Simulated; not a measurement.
# MgH2S (SMILES [MgH][SH]) at 6 levels

Wanted: a comparison of 6 runs (BHLYP/STO-3G, UPBE/STO-3G, r2SCAN/STO-3G, revPBE/STO-3G, wB97M-V/STO-3G, CCSD(T)/STO-3G) of MgH2S. 

The calculation is run with an electronic-structure code.

46 further runs of the same task are left out: 46 set aside as unsound or not needed.

## (1) The system as given

MgH2S has 4 atoms, charge 0, and is taken as a singlet. As SMILES, `[MgH][SH]`. The H3–Mg1 distance was set to 3.387 Å, away from the relaxed value. At this shape a bond of the SMILES string is far longer than usual.

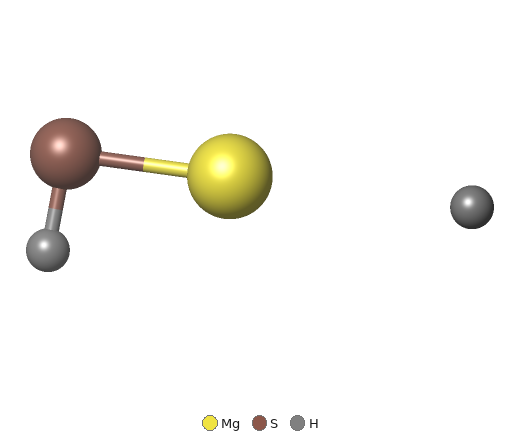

The structure, seen from a chosen angle (magnesium yellow, sulfur brown, hydrogen grey).

## (2) A single-point energy at BHLYP/STO-3G (run 1)

File input.yaml:

```yaml
basis:
  gaussian: {orbitals: STO-3G}
crystal:
  periodic: [false, false, false]
  atoms:
    - {symbol: Mg, position_ang: [-0.414699, 0.543896, -0.718197]}
    - {symbol: S, position_ang: [-0.944799, 2.321196, -2.071297]}
    - {symbol: H, position_ang: [0.342700, -2.097900, 1.261800]}
    - {symbol: H, position_ang: [-0.063799, 3.135296, -1.462697]}
hamiltonian: {xc: {name: BHLYP}}
accuracy: high
```

Run with:

```bash
$ dft run input.yaml --threads 1 --pin off --max-ram 2610MiB --events-out events.jsonl --progress --plain --runs-dir runs
```

Output:

```text
Warning: RAYON_NUM_THREADS=1 ignored (pool sized by the plan → 1); use --threads N
Functional definition: BHLYP
  name "BHLYP"
  parameter a = 0.5
  exchange = (1 - a)*b88_x + a*exact_x
  correlation = lyp_c
333 factors; integrals over basis functions are off by at most 1.5e-7 eV
mean field evaluation 1: about -16112.4508 eV, gradient 2.0e1 eV
mean field evaluation 2: about -16101.9824 eV, gradient 2.2e1 eV
mean field evaluation 4: about -16116.7978 eV, gradient 7.0e0 eV
mean field evaluation 8: about -16117.2578 eV, gradient 2.9e-2 eV
mean field evaluation 16: about -16117.2690 eV, gradient 1.1e-4 eV
mean field -16117.26895425 eV, -592.2987093914 hartree, gradient 2.7e-8 eV, S^2 0.000000; 0 other end points of the search recorded, 0 dependent functions left out
reference -16117.26897546 eV, -592.2987101707 hartree; 15, 15 occupied and 5, 5 virtual orbitals, 333 factors
Total energy: -16117.26897546 eV, -592.2987101707 hartree
```

Run time: 0.93 s. Hardware: 1 thread of AMD EPYC 7R43 (Zen 3), shared host; peak memory 0.11 GiB.

## (3) The energy at UPBE/STO-3G (run 2)

File job.yaml:

```yaml
crystal:
  periodic: [false, false, false]
  atoms:
    - {symbol: Mg, position_ang: [-0.414699, 0.543896, -0.718197]}
    - {symbol: S, position_ang: [-0.944799, 2.321196, -2.071297]}
    - {symbol: H, position_ang: [0.342700, -2.097900, 1.261800]}
    - {symbol: H, position_ang: [-0.063799, 3.135296, -1.462697]}
basis:
  gaussian:
    orbitals: STO-3G
magnetization:
  spin_polarized: true
hamiltonian:
  xc: pbe
accuracy: high
```

Run with:

```bash
$ dft run job.yaml --threads 1 --pin off --max-ram 2610MiB --events-out events.jsonl --progress --plain --runs-dir runs
```

Output:

```text
Warning: RAYON_NUM_THREADS=1 ignored (pool sized by the plan → 1); use --threads N
Functional definition: PBE
  name "PBE"
  parameter kappa = 0.804
  parameter beta = 0.06672455060314922
  exchange = pbe_x(kappa = kappa, mu = beta*pi^2/3)
  correlation = pbe_c(beta = beta)
333 factors; integrals over basis functions are off by at most 1.5e-7 eV
mean field evaluation 1: about -16101.6453 eV, gradient 1.9e1 eV
mean field evaluation 2: about -16079.1733 eV, gradient 4.6e1 eV
mean field evaluation 4: about -16103.6869 eV, gradient 1.0e1 eV
mean field evaluation 8: about -16105.7655 eV, gradient 9.6e0 eV
mean field evaluation 16: about -16109.4144 eV, gradient 8.6e-3 eV
mean field evaluation 32: about -16109.8925 eV, gradient 1.4e-8 eV
mean field -16109.89252331 eV, -592.0276305543 hartree, gradient 1.9e-8 eV, S^2 0.738490; 2 other end points of the search recorded, 0 dependent functions left out
reference -16109.89252543 eV, -592.0276306323 hartree; 15, 15 occupied and 5, 5 virtual orbitals, 333 factors
Total energy: -16109.89252543 eV, -592.0276306323 hartree
```

It took 3.6 s on 1 thread of AMD EPYC 7R43 (Zen 3), shared host; peak memory 0.15 GiB.

Runs 3 to 5 aren't shown in full; the table further down has their settings and results.

## (4) A single-point energy at CCSD(T)/STO-3G (run 6)

File in.yaml:

```yaml
crystal:
  periodic: [false, false, false]
  atoms:
    - symbol: Mg
      position_ang: [-0.414699, 0.543896, -0.718197]
    - symbol: S
      position_ang: [-0.944799, 2.321196, -2.071297]
    - symbol: H
      position_ang: [0.342700, -2.097900, 1.261800]
    - symbol: H
      position_ang: [-0.063799, 3.135296, -1.462697]
basis:
  gaussian:
    orbitals: STO-3G
correlation:
  method: ccsd_t
  frozen_orbitals: {H: 0, Mg: 1, S: 5}
accuracy: high
scf:
  omitted_lower_state_checks: [cluster_reference, increment]
```

Run with:

```bash
$ dft run in.yaml --threads 1 --pin off --max-ram 2610MiB --events-out events.jsonl --progress --plain --runs-dir runs
```

Output (excerpt; [...] marks lines left out):

```text
Warning: RAYON_NUM_THREADS=1 ignored (pool sized by the plan → 1); use --threads N
Functional definition: HF
  name "HF"
[...]
333 factors; integrals over basis functions are off by at most 1.5e-7 eV
[...]
mean field -16086.31917569 eV, -591.1613260080 hartree, gradient 1.8e-8 eV, S^2 0.000000; 0 other end points of the search recorded, 0 dependent functions left out; unrestricted orbitals would lower it
6 core orbitals not correlated: weight in the atoms' cores, before any rotation towards them, 1.000 or more for the frozen orbitals, at most 0.000 for the correlated occupied ones
reference -16086.31917569 eV, -591.1613260080 hartree; 9, 9 occupied and 5, 5 virtual orbitals, 333 factors
second order -3.18475919 eV of doubles, -0.00000000 eV of singles
cycle   1  -2.69835698 eV  change   -7.9e-1 eV  update   1.5e-1
[...]
cycle  27  -4.94526364 eV  change  -2.8e-10 eV  update  4.8e-10
perturbative correction -0.31588929 eV, -0.0116087172 hartree
WARN: these amplitudes may be one of several solutions (largest doubles amplitude 0.87, level shift 7.49 eV)
Total energy: -16091.58032862 eV, -591.3546698120 hartree
Checks for a lower state left out: cluster_reference, increment
```

Run time: 0.24 s. Hardware: 1 thread of AMD EPYC 7R43 (Zen 3), shared host.

## (5) All runs side by side

```
run           level  frozen core orbitals  energy (Eh)  wall time
  1    BHLYP/STO-3G                     –  -592.298710     0.93 s
  2     UPBE/STO-3G                     –  -592.027631      3.6 s
  3   r2SCAN/STO-3G                     –  -592.274270      2.5 s
  4   revPBE/STO-3G                     –  -592.217091      1.1 s
  5  wB97M-V/STO-3G                     –  -592.343670       11 s
  6  CCSD(T)/STO-3G                     6  -591.354670     0.24 s
```

## (6) Summary of results

```
                                          quantity          value
                               run 6: total energy  -591.35467 Eh
run 6: correlation energy (6 core orbitals frozen)     -193.3 mEh
                             run 6: (T) correction     -11.61 mEh
                              run 6: T1 diagnostic          0.090
```

Totals of different functionals can't be ranked against each other. In run 6 the T1 diagnostic is large, so a single reference may not serve. In run 6 the log says that unrestricted orbitals would lower the reference, so the values rest on an unstable closed-shell determinant (other closed-shell runs at this shape may share the fault). In runs 1, 2, 3, 4, 5, 6 the basis is minimal, so the values are rough. Spin contamination of the reference: run 2 ⟨S²⟩ = 0.74. Where it is this large, the reference is a mixture of spin states, and values that rest on it are in doubt. All runs together took 20 s, the longest 11 s.
